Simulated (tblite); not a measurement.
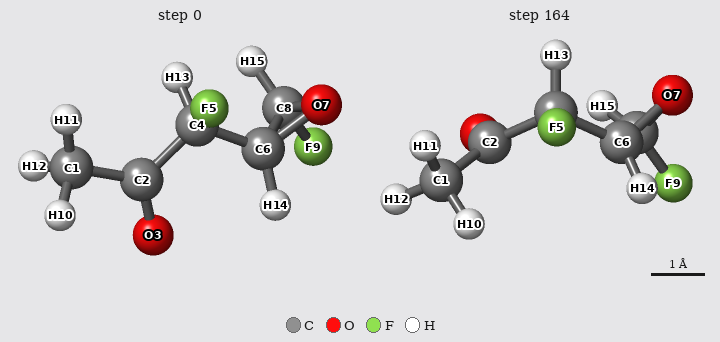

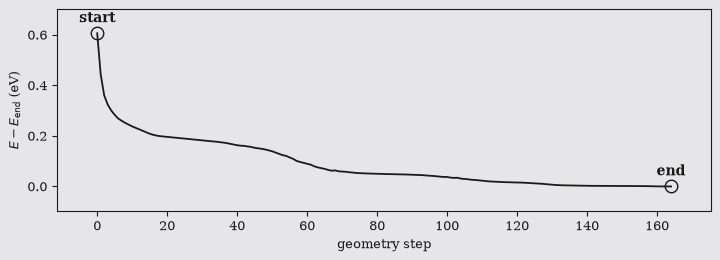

First and last geometry of a relaxation of C$_{5}$H$_{6}$F$_{2}$O$_{2}$, with the history of the run. The picture is a ball-and-stick view, seen at a tilt.

Method: GFN2-xTB geometry optimisation, gas phase (tblite). 

### What do the curves and the structures tell?

It converged. Over 164 geometry steps the energy falls by 0.606 eV. The largest move after the best rigid fit is that of O3, 2.27 Å. Largest moves by element: O 2.27 Å, H 0.98 Å, C 0.85 Å, F 0.80 Å. Among the contacts that change: C6–C8 1.507 → 1.462 Å, C2–C4 1.496 → 1.539 Å, C1–H10 1.128 → 1.089 Å, O7–C8 1.402 → 1.368 Å. Bond angles that change, for instance: F9–C8–H15 119.3° → 111.1°, C6–C8–H15 116.6° → 123.7°, C4–C6–C8 115.1° → 121.8°. Among other motions, torsion angles change about C1–C2 by about 65°, C2–C4 by about 55°, C4–C6 by about 55°. The run took 1.6 s on 1 thread of Arm Neoverse N1, on a shared host.
